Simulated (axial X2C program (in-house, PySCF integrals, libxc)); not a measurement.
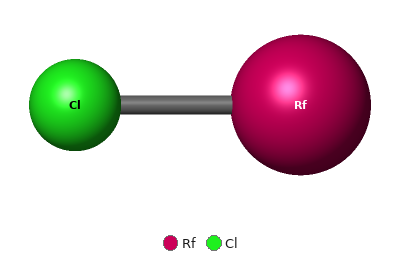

**Figure 1.** The molecule at the reference distance of 2.387 Å.

## Run report: RfCl, relativistic diatomic calculation

- system: RfCl, single determinant with Ω = 3/2.
- method: PBE0, two-component X2C with atomic mean-field Coulomb and Gaunt terms, Rf dyall-cv3z, Cl dyall-av3z (cores contracted) (axial X2C program (in-house, PySCF integrals, libxc))

## Output
```
two-component X2C + atomic mean field  PBE0
basis functions 284  fitting functions 1271  grid points 5080
iter        total energy     max residual
   1     -39101.171148144     3.82e-05
   2     -39101.171148144     5.79e-05
   3     -39101.171148159     2.14e-06
   4     -39101.171148160     1.31e-06
converged
one-electron -53561.51233277  Coulomb 14762.91094209  exact exchange -158.62104800  xc functional -488.27447742  nuclear repulsion 391.95027604  atomic mean-field constant -47.62450811
```

## The points of the curve

```
R (Å)    E (hartree)  dipole (D; origin at the first atom, positive when the second is positive)  highest filled (eV)  lowest empty (eV)
2.244  −39101.165976                                                                       −1.75                −4.31              −2.04
2.315  −39101.170179                                                                       −2.10                −4.44              −2.13
2.387  −39101.171148                                                                       −2.47                −4.57              −2.23
2.470  −39101.169325                                                                       −2.94                −4.72              −2.34
2.554  −39101.165254                                                                       −3.43                −4.87              −2.46
```

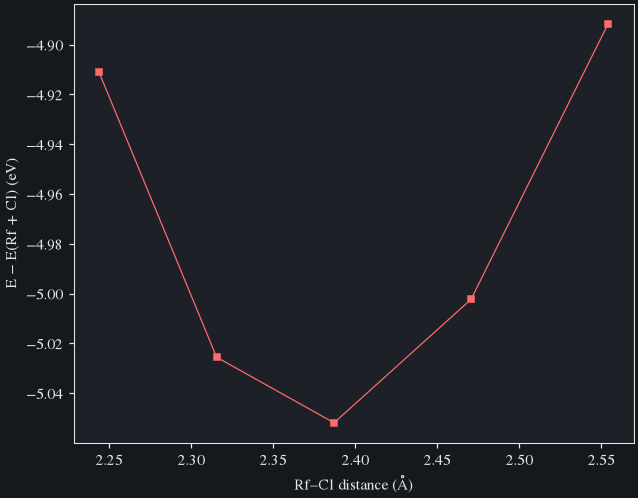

**Figure 2.** Energy at 5 bond lengths, for one set of occupations held fixed; the line joins the points. A polynomial of degree 3 through 5 points gives rₑ = 2.377 Å, ωₑ = 339.9 cm⁻¹ and Bₑ = 0.09650 cm⁻¹. The minimum lies 5.05 eV below Rf + Cl, each computed as one determinant at the same level.

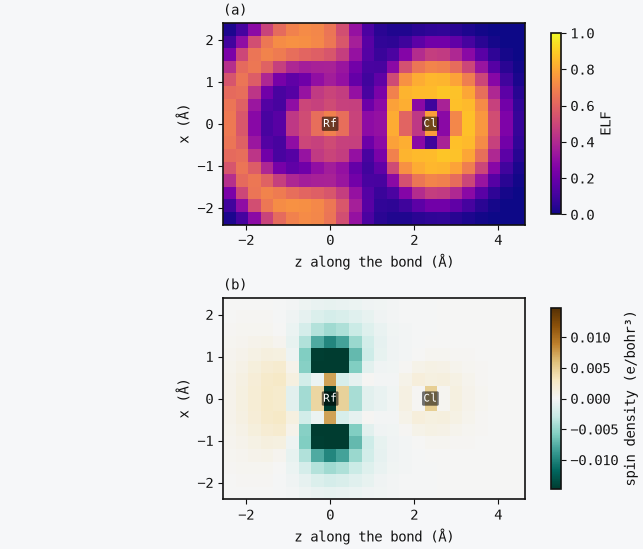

**Figure 3.** (a) electron localisation function; (b) spin density, in a plane that holds the axis, at 2.39 Å, on points 0.3 Å apart (one half computed, the other mirrored); the structure near the nuclei is finer than these points.

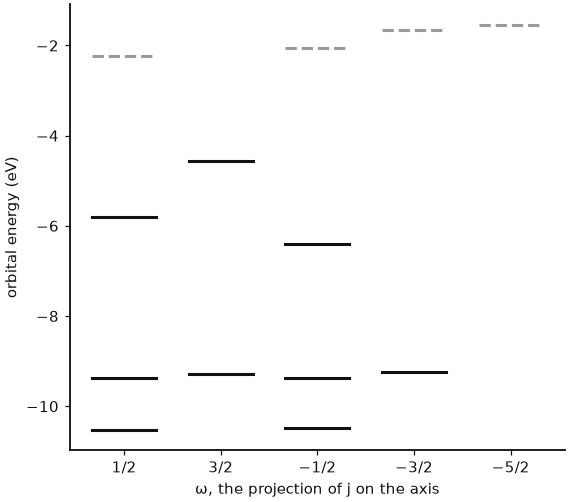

**Figure 4.** Orbital energies near the frontier at 2.39 Å, filled (solid) and empty (dashed). The highest filled spinor (3/2; 97 % Rf d) lies at −4.57 eV, the lowest empty one (1/2; 58 % Rf d, 37 % Rf p) at −2.23 eV.

## The input
```
{"zs": [104, 17], "q": 0, "bas": ["dyall-cv3z", "dyall-av3z"], "levels": ["PBE0", "HF", "PW91"], "cc": true, "r0": 2.56, "thr": -1.0, "nmax": 90, "npts": 10, "nst": 2, "ntry": 6}
```

The line is the task of a batch: nuclear charges, charge, bases, the levels to run, a first guess of the distance and further settings. This report covers PBE0 with spin-orbit coupling. The log is that of the reference distance 2.387 Å, started from orbitals converged before.

Launched within a batch (the task file carries these settings):
```bash
python <driver script> task.json out
```

## Results in brief

- outcome: converged
- bond length rₑ: 2.377 Å
- ωₑ: 339.9 cm⁻¹
- energy at the minimum: −39101.17118 hartree
- depth below the fragments: 5.05 eV
- hardware: 1 thread of Intel Xeon (Sapphire Rapids), 10 GiB of memory available, shared host
- wall time: 12 s

## Remarks

Limits: 5 of the 10 points asked for were kept.
